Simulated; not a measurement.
Cl$_{3}$OTa (SMILES [O]=[Ta]([Cl])([Cl])[Cl])

Input

```
crystal:
  periodic: [false, false, false]
  atoms:
    - {symbol: O, position_ang: [-0.851452, 0.089789, 1.537786]}
    - {symbol: Ta, position_ang: [-0.025048, -0.010517, 0.054626]}
    - {symbol: Cl, position_ang: [1.630251, -1.562077, 0.293886]}
    - {symbol: Cl, position_ang: [-1.535871, -0.646154, -1.532189]}
    - {symbol: Cl, position_ang: [0.832019, 2.055258, -0.395508]}
basis:
  gaussian: {orbitals: def2-TZVPP}
hamiltonian: {xc: pbe0, dispersion: d4}
output: {orbitals: {seedname: orbitals}}
```

Command:

```sh
dft run in.yaml --threads 4 --pin off --events-out ev --progress --plain --max-ram 10444MiB
```

Geometry: PBE0-D4/def2-TZVP; core potentials replace the inner electrons of Ta.

Level of theory: RKS PBE0-D4/def2-TZVPP.

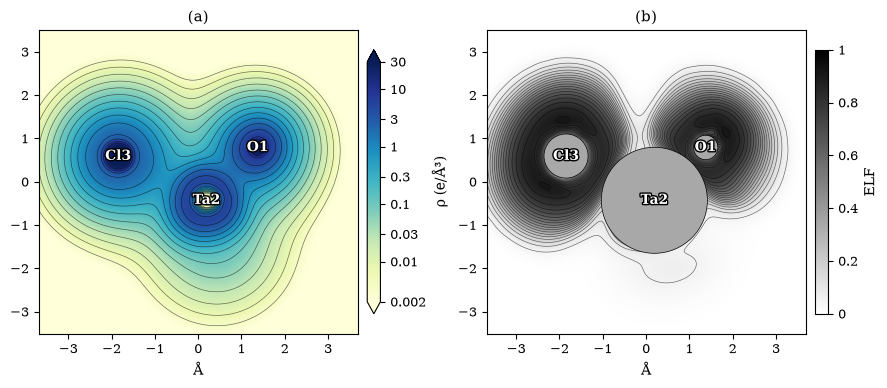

Figure 1. (a) electron density; (b) ELF on the plane of atoms O1, Ta2 and Cl3. Grey discs cover the atomic cores in the ELF map.

Interpret the plot.

Answer. Atoms in the plane: O, Ta and Cl. Ta–O (1.70 Å): ρ is about 1.8 e/Å³ halfway; the ELF peaks at about 0.80 in the valence shell of O, 0.5 Å from its nucleus, and drops to about 0.40 between the two atoms. Ta–Cl (2.28 Å): ρ is about 0.72 e/Å³ halfway; the ELF peaks at about 0.85 in the valence shell of Cl, 0.8 Å from its nucleus, and is about 0.40 at the midpoint.

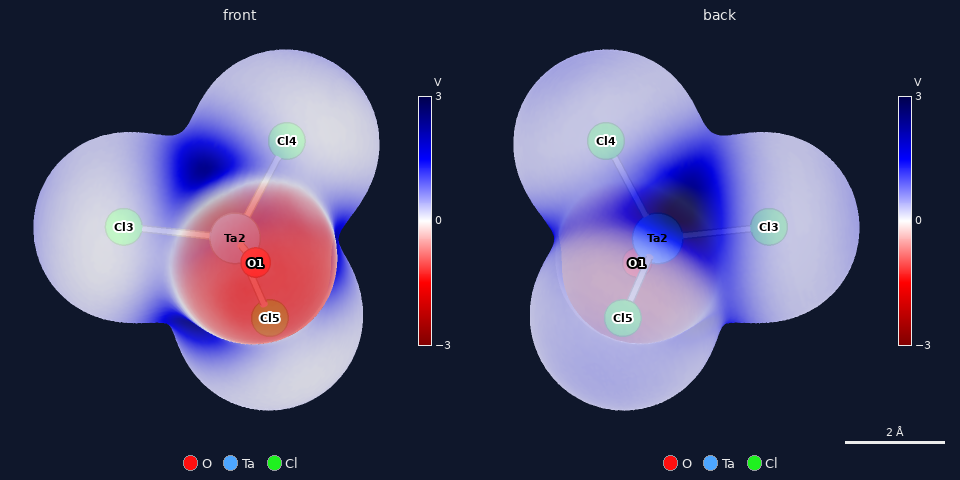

Figure 2. The molecular electrostatic potential painted on the density surface at 0.002 e/bohr³, seen from the front and from behind; the colour scale runs from red (negative) to blue (positive).

Which sites attract a positive test charge, and which a negative one?

Answer. A positive charge is drawn to the negative regions and a negative charge to the positive ones. The most negative region (about −1.2 V) lies over O1, the most positive (about +2.8 V) over Ta2. O1 is a likely acceptor of a hydrogen bond.

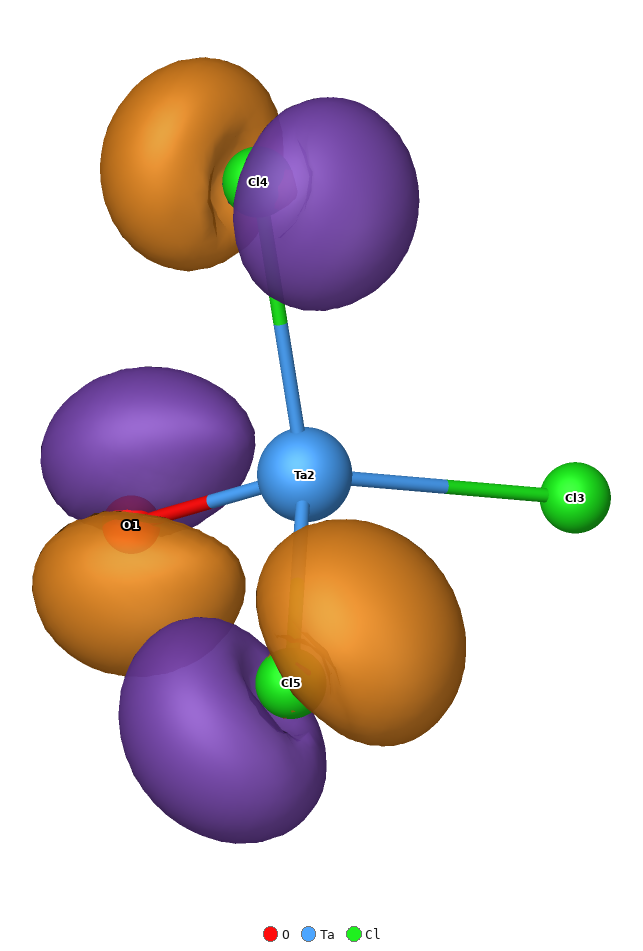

Figure 3. The HOMO at ±0.15 Å⁻³ᐟ² (orange and purple are the two phases), seen at an oblique angle.

Describe this orbital and give its energy.

Answer. By Hirshfeld shares it lies mainly on Cl5 (about 35 %), O1 (about 30 %), Cl4 (about 25 %) and Ta2 (about 10 %); largely a combination of lone pairs on Cl5, O1 and Cl4. It is one of a degenerate set, so its orientation is arbitrary. Its energy is −9.76 eV.

Run time: a run of the PBE0-D4/def2-TZVPP single point behind this (5 atoms in its input) took 3.1 s (wall time) on 4 threads of Arm Neoverse V2. The host was shared, and the program was a development build.
